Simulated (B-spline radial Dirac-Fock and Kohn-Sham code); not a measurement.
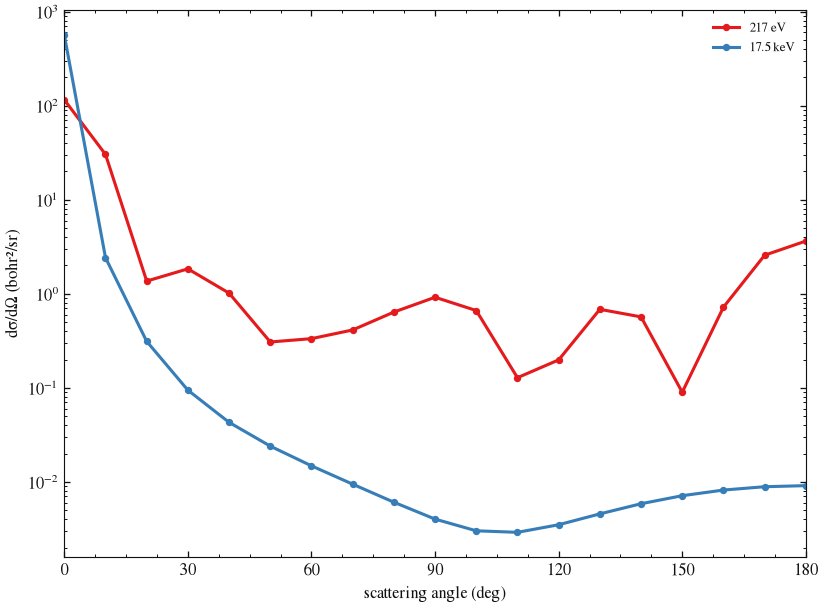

**Figure.** Differential cross section for elastic electron scattering against angle at 217 eV and 17.5 keV, computed at the marked angles. Species: neutral rutherfordium. Level of theory: Dirac partial waves in the static Dirac–Fock field with Furness–McCarthy exchange, no polarisation or absorption; calculated with a radial B-spline solver.

At 217 eV the cross section is 115 bohr²/sr at 0°, 0.92 at 90° and 3.6 at 180°, with minima near 20°, 50°, 110° and 150°; the integral is 15.9 bohr². At 17.5 keV the cross section is 564 bohr²/sr at 0°, 0.0040 at 90° and 0.0091 at 180°, with a minimum near 110°; the integral is 2.93 bohr².
